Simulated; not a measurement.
NdC

```cif
data_structure
_symmetry_space_group_name_H-M 'P 1'
_symmetry_Int_Tables_number 1
_cell_length_a 5.9054
_cell_length_b 3.7945
_cell_length_c 6.5379
_cell_angle_alpha 90.000
_cell_angle_beta 90.000
_cell_angle_gamma 90.000
_cell_volume 146.50
loop_
_atom_site_label
_atom_site_type_symbol
_atom_site_fract_x
_atom_site_fract_y
_atom_site_fract_z
_atom_site_occupancy
Nd1 Nd 0.00000 0.50000 0.16806 1
Nd2 Nd 0.00000 0.00000 0.66806 1
Nd3 Nd 0.50000 0.00000 0.33194 1
Nd4 Nd 0.50000 0.50000 0.83194 1
C1 C 0.75000 0.00000 0.00000 1
C2 C 0.75000 0.50000 0.50000 1
C3 C 0.25000 0.00000 0.00000 1
C4 C 0.25000 0.50000 0.50000 1
```

Space group Cmcm; started from the antiNiAs prototype, which need not be the ambient phase; the SCF solution may not be the lowest one; Hubbard U of 6 eV on Nd f only; spin-polarised.

Level of theory: DFT PBE+U, scalar-relativistic, plane waves, PAW.

In a PAW calculation such maps are meaningful between the atoms, not at the nuclei.

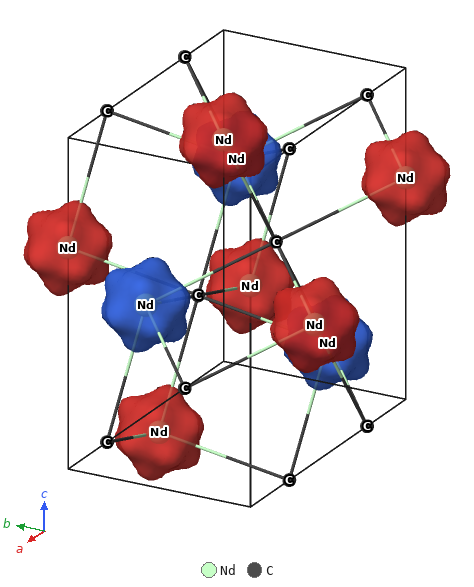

Figure 1. Isosurfaces of the spin density at +0.3 (red) and −0.3 e/Å³ (blue), seen at an oblique angle. Sticks mark near contacts.

Where is the spin, and how is it ordered?

The spin density sits on Nd: +2.9 μB (×2) and −2.9 μB (×2) in one cell of 8 atoms: antiferromagnetic in this solution, which needn't be the ground state, with some nearest magnetic neighbours parallel and some opposed. The cell of the calculation (4 atoms) carries 0.0 μB of net spin moment.

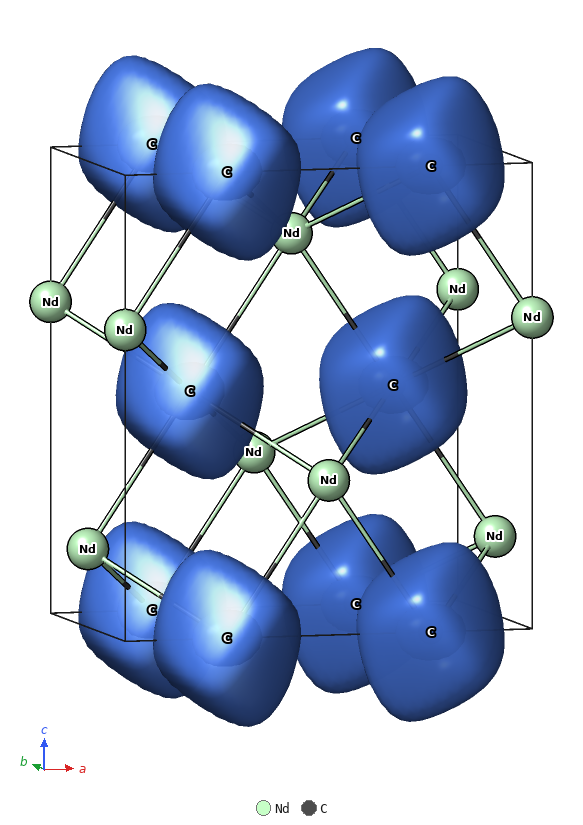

Figure 2. Isosurface of the electron localisation function at 0.6 (blue), seen slightly off an axis. Only the valence region is drawn (cores and ρ < 0.01 e/Å³ removed). Sticks mark near contacts.

Identify the bonds, lone pairs and shells in this picture.

The surface consists of four regions wrapped around C (the valence shell of each), counted in one cell of 8 atoms. Any copies at cell faces, edges or corners count once. Along the contacts the grid gives the following. Nd–C (2.62 Å): the ELF peaks at about 0.80 in the valence shell of C, 0.7 Å from its nucleus, and drops to about 0.20 between the two atoms: no localised pair shows between them.

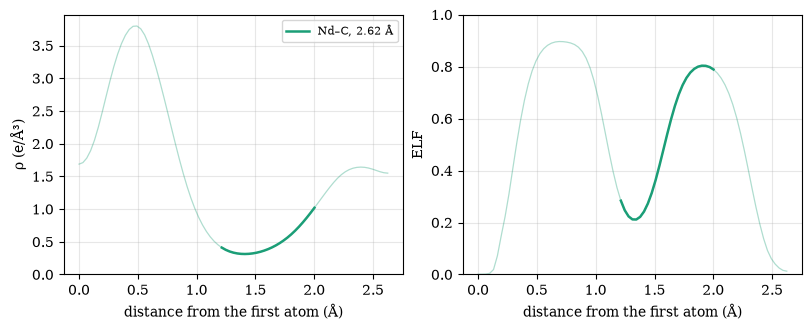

Figure 3. Valence pseudo-density and ELF along straight lines between neighbouring atoms. Thin, pale parts lie inside the atomic spheres.

What can be read from the curves?

Nd–C (2.62 Å): ρ is about 0.33 e/Å³ halfway; the ELF peaks at about 0.80 in the valence shell of C, 0.7 Å from its nucleus, and drops to about 0.20 between the two atoms: no shared electron pair shows on this line.

Cost: the PBE+U single point behind this (4 atoms in its input) needed 62 s on 2 threads of Arm Neoverse V1, with a peak memory of 0.67 GiB. Launch command: `dft run input.yaml --threads 2 --pin off --max-ram 2662MiB --backend cpu --events-out ev --progress --plain --runs-dir out`. The host was shared, so the time is rough. The program was a development build.
